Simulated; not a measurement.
# In(CNMe)H3 (C₂H₆InN): trial inputs and their diagnosis

2 inputs were typed for In(CNMe)H3 (C₂H₆InN). Each is run as it stands; the log then has to tell whether the result can be used.

Method: the settings change from run to run; program: unnamed code, Gaussian basis.

1 further run of the same task is left out (set aside as unsound or not needed).

## Step 1: The geometry

The structure was relaxed beforehand with r2SCAN-D4/def2-SVP. In takes a core potential in def2 sets; no spin-orbit term is included.

10 atoms, charge 0, spin multiplicity 1.

Atoms are counted from 1 here; the program's logs count them from 0.

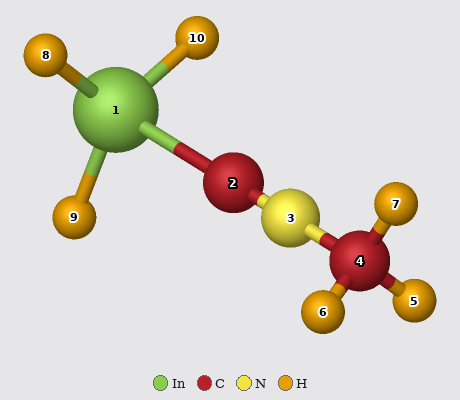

The geometry (indium green, carbon red, nitrogen yellow, hydrogen amber); atoms are numbered from 1 in the order of the file.

## Step 2: Attempt 1

Input file in.yaml:

```yaml
crystal:
  periodic: [false, false, false]
  atoms:
    - {symbol: In, position_ang: [0.000513, 0.005596, -2.637478]}
    - {symbol: C, position_ang: [-0.002317, 0.000178, -0.237949]}
    - {symbol: N, position_ang: [-0.000032, -0.002162, 0.930000]}
    - {symbol: C, position_ang: [-0.000313, -0.004923, 2.341319]}
    - {symbol: H, position_ang: [-1.035716, -0.015855, 2.711257]}
    - {symbol: H, position_ang: [0.508451, 0.896031, 2.713450]}
    - {symbol: H, position_ang: [0.526132, -0.897113, 2.709957]}
    - {symbol: H, position_ang: [1.726950, 0.007466, -2.839292]}
    - {symbol: H, position_ang: [-0.863065, 1.500049, -2.842161]}
    - {symbol: H, position_ang: [-0.860613, -1.489277, -2.849094]}
basis:
  gaussian: {orbitals: def2-SVPD}
magnetization: {spin_polarized: true, initial_magnetization: 1}
hamiltonian: {xc: {name: SVWN5}}
scf: {omitted_lower_state_checks: [starts]}
output: {forces: true}
```

Command:

```sh
$ dft run in.yaml --threads 4 --pin off --events-out ev --progress --plain --max-ram 3916MiB
```

The program printed:

```text
Error: a molecule whose nuclei and cores have a total charge of 46 cannot have a net charge of 0 together with 1 unpaired electrons
```

Run time: 0.05 s. Hardware: 4 threads of Arm Neoverse V2, shared host.

**Diagnosis.** Refused before any calculation. The number of unpaired electrons doesn't fit the electron count. Fix: make charge and initial_magnetization agree: an even electron count takes an even number of unpaired electrons.

## Step 3: Attempt 2

Input file in.yaml:

```yaml
crystal:
  periodic: [false, false, false]
  atoms:
    - {symbol: In, position_ang: [0.000513, 0.005596, -2.637478]}
    - {symbol: C, position_ang: [-0.002317, 0.000178, -0.237949]}
    - {symbol: N, position_ang: [-0.000032, -0.002162, 0.930000]}
    - {symbol: C, position_ang: [-0.000313, -0.004923, 2.341319]}
    - {symbol: H, position_ang: [-1.035716, -0.015855, 2.711257]}
    - {symbol: H, position_ang: [0.508451, 0.896031, 2.713450]}
    - {symbol: H, position_ang: [0.526132, -0.897113, 2.709957]}
    - {symbol: H, position_ang: [1.726950, 0.007466, -2.839292]}
    - {symbol: H, position_ang: [-0.863065, 1.500049, -2.842161]}
    - {symbol: H, position_ang: [-0.860613, -1.489277, -2.849094]}
basis:
  gaussian: {orbitals: def2-TZVPPP}
hamiltonian: {xc: {name: wB97X}}
```

Same command.

The program printed:

```text
Error: <dir> can't be read: No such file or directory (os error 2)
```

Wall time 0.05 s (4 threads of Arm Neoverse V2, shared host).

What is wrong: Nothing was computed: the input was turned down at the start. It says: «<dir> can't be read: No such file or directory (os error 2)» The basis set isn't in the library under that name. What to do: choose a basis that the program's library holds for every element.

## Step 4: How the tries ended

```
attempt              level    ended                                                            cause    time
      1    SVWN5/def2-SVPD  refused  the number of unpaired electrons doesn't fit the electron count  0.05 s
      2  wB97X/def2-TZVPPP  refused               the basis set isn't in the library under that name  0.05 s
```

2 refused. A refusal costs next to no computing time.
